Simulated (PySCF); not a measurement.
# Single-point calculation of CH5Ge

- system: CH5Ge, multiplicity 2, SMILES [CH3][GeH2]
- method: SCS-MP2/pcseg-1, UHF, sfX2C (PySCF 2.14.0)

The geometry comes from this level: PBE0-D4/def2-TZVP.

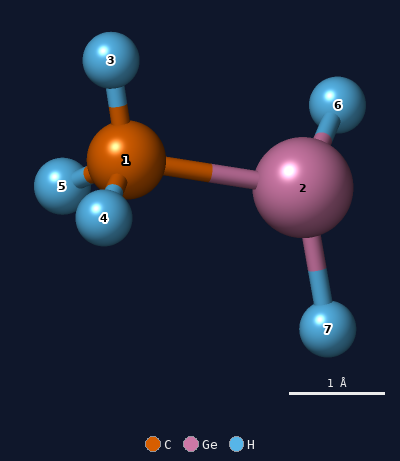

*The structure as given in the input (ball-and-stick view, seen at a tilt; atoms are numbered from 1 in the order of the input). Sticks mark near contacts.*

Input (input.py):
```python
# [CH3][GeH2]
from pyscf import gto, scf, mp

molecule = gto.M(
    atom=[
    ('C', (-0.247600, -0.809300, -0.206400)),
    ('Ge', (0.396000, 0.824800, 0.663000)),
    ('H', (-1.153200, -1.166400, 0.283800)),
    ('H', (0.513100, -1.588100, -0.157000)),
    ('H', (-0.473200, -0.603400, -1.255600)),
    ('H', (-0.673100, 1.940800, 0.621200)),
    ('H', (1.699200, 1.333700, 0.005300)),
],
    spin=1,
    basis='pcseg-1',
    charge=0,
    verbose=3,
    max_memory=1860,
)

mf = scf.UHF(molecule)
mf = mf.sfx2c1e()
mf = mf.density_fit()
mf.max_cycle = 100
mf = mf.newton()
mf.kernel()

pt = mp.MP2(mf).run()
etot = mf.e_tot + 1.2 * pt.e_corr_os + pt.e_corr_ss / 3
print(f'total energy: {etot:.8f} hartree')
```

Machine: 1 thread of Arm Neoverse V2, 24 GiB of memory available, shared host.

Launched with:
```bash
OMP_NUM_THREADS=1 python input.py
```

What the program printed:
```
WARN: Even tempered Gaussians are generated as DF auxbasis for  Ge H C

WARN: HOMO -0.1165549000672 >= LUMO -0.1165549000672

converged SCF energy = -2133.0635464414  <S^2> = 0.75335784  2S+1 = 2.003355
E(DFUMP2) = -2133.31862498631  E_corr = -0.255078544909616
E(SCS-DFUMP2) = -2133.32264991121  E_corr = -0.259103469805964
total energy: -2133.32264991 hartree
```

Summary:

```tsv
quantity	value
outcome	converged
total energy	−2133.322650 hartree
SCF energy	−2133.063546 hartree
correlation energy	−0.259103 hartree
basis functions	66
⟨S²⟩	0.753
wall time	3.6 s
peak memory	0.14 GiB
```
